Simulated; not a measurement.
# Cl on Rh(111): the work function

The potential energy of an electron, averaged over planes parallel to the surface, for a clean slab of Rh(111) and one with Cl on its upper face (PBE). Zero is each slab's Fermi level.

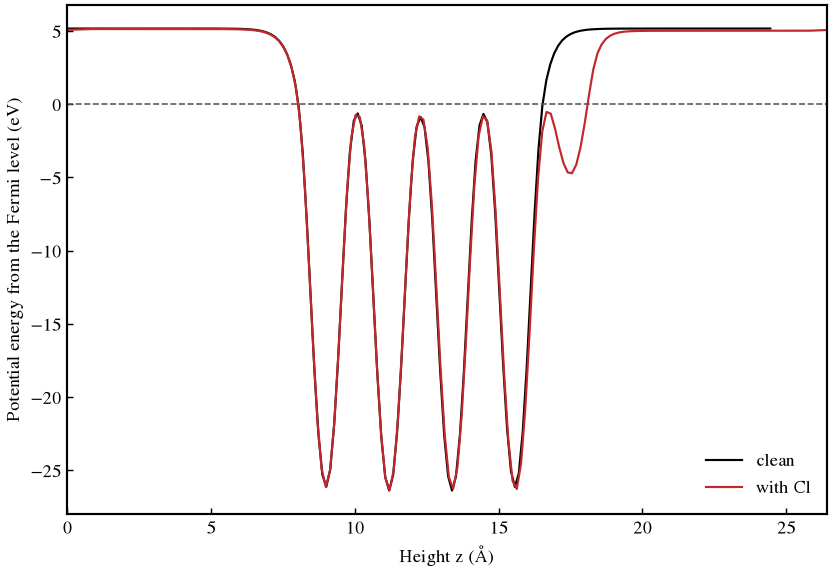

There is one Cl atom to 12.5 Å² of surface. Cl lowers the work function of the covered face from 5.17 to 5.02 eV; the bare lower face of the same slab stays at 5.13 eV. A drop means that the layer carries a dipole with its positive end outwards, of 0.01 e Å for each adsorbate. The slopes at the cell's edges are the counter-step of the dipole correction.

Values given without a source come from calculations.

Measured cost of the runs behind these results (PBE, cutoff 420 eV), all on 4 threads of Arm Neoverse V2, shared host:

| run | formula | atoms | k-mesh | wall time |
| --- | --- | --- | --- | --- |
| relaxation of atoms | Rh | 4 | 12×12×1 | 7.2 s |
| relaxation of atoms and DOS | Rh8Cl | 18 | 6×6×1 | 3.1 min |
